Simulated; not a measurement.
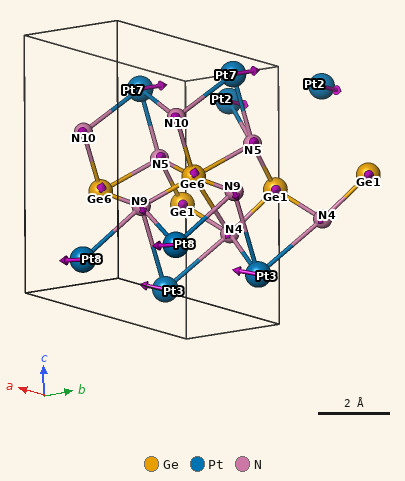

This is a relaxation of a crystal of GePt2N2 (built on the CaMg2N2-164 type type). The starting structure is drawn; purple arrows show the displacements (the part carried along by the change of the cell is left out), at their true length.

A ball-and-stick model of the cell of the calculation, repeated 1 × 2 × 1 with one cell outlined, seen from a free direction.

Case: shaken.

Level of theory: DFT, PBEsol, plane waves, PAW.

Input
```yaml
crystal:
  lattice:
    - [5.7274963174, -0.0083160753, 0.0123772633]
    - [-1.4354750499, 2.4958586924, -0.0104669319]
    - [0.0169972777, -0.0233816803, 7.9286992887]
  atoms:
    - { symbol: Ge, position: [0.0298262938, 0.0145444349, 0.5163700012] }
    - { symbol: Pt, position: [0.1432569902, 0.7132008067, 0.8568580758] }
    - { symbol: Pt, position: [0.3073465312, 0.3074317211, 0.1206290424] }
    - { symbol: "N", position: [0.1275198446, 0.6903777903, 0.3461708474] }
    - { symbol: "N", position: [0.3415726896, 0.3096025366, 0.6210792076] }
    - { symbol: Ge, position: [0.5414777543, 0.0222977999, 0.4744362233] }
    - { symbol: Pt, position: [0.6028874819, 0.5561491546, 0.8311043711] }
    - { symbol: Pt, position: [0.8547701661, 0.3694094712, 0.1344659842] }
    - { symbol: "N", position: [0.6789272574, 0.6946528515, 0.3535787482] }
    - { symbol: "N", position: [0.8598256617, 0.3891274643, 0.6267364611] }
kpoints:
  mp_grid: { grid: [8, 8, 2] }
hamiltonian:
  xc: pbesol
scf:
  occupations: { method: fermi_dirac, width: 0.05 }
relax:
  f_tol: 0.01
  cell: {}
  max_steps: 120
output:
  write_density: true
  write_potential: true
  elf: true
  volumetric_format: npy
```

Launched with:
```bash
dft run input.yaml --threads 2 --pin off --max-ram 2211MiB --backend cpu --events-out ev --progress --plain --runs-dir out
```

**Which element moves most?**

Platinum: up to 0.95 Å, against 0.61 Å for nitrogen.

**What happened in the run?**

Over 19 accepted moves (27 points after the start) the energy falls by 482 meV per atom. Largest force component: 3.6 eV/Å at the start, 0.0007 eV/Å at the end. The pressure goes from 12.97 to 0.00 GPa. The line search rejected the trial steps at points 8, 12, 14, 16, 22 of the run. At 3 points the geometry stayed and the basis and grid were re-selected for the new cell (energy shift of 5.9 meV per atom at most each time). The largest moves relative to the cell, 0.95 Å, are those of Pt2 and Pt7. Pt7 goes along [−3 1 1]. Largest moves by element: Pt 0.95 Å, N 0.61 Å, Ge 0.49 Å. Cell: a 5.728 → 6.290 Å (+9.8 %), b 2.879 → 2.854 Å (−0.9 %), c 7.929 → 7.938 Å (+0.1 %), α 90.4° → 96.8°, β 89.8° → 92.2°, γ 120.0° → 122.0°. Volume +5.2 %. Among the contacts that change: Pt7–N10 2.387 → 3.755 Å, Pt2–N5 2.411 → 3.641 Å, Pt7–N10 (another image) 2.655 → 3.641 Å, Pt3–N9 2.611 → 2.056 Å. Bonds break, among them: Pt2–N5 (2.41 → 3.64 Å), Pt7–N10 (2.39 → 3.76 Å). Among the angles between lasting bonds that change: Pt2–N10–Ge6 165.0° → 116.3°, Ge1–N5–Pt7 156.2° → 116.3°, Ge1–N10–Pt2 93.7° → 120.2°. The space group stays P1 (No. 1).

Limits of the set-up: the k-point mesh is coarse for a cell with partly filled bands.

Run time: the PBEsol relaxation behind this (10 atoms in its input) took 15 min of wall time on 2 threads of Arm Neoverse V1, with a peak memory of 0.86 GiB. The host was shared with other jobs. The program was a development build.
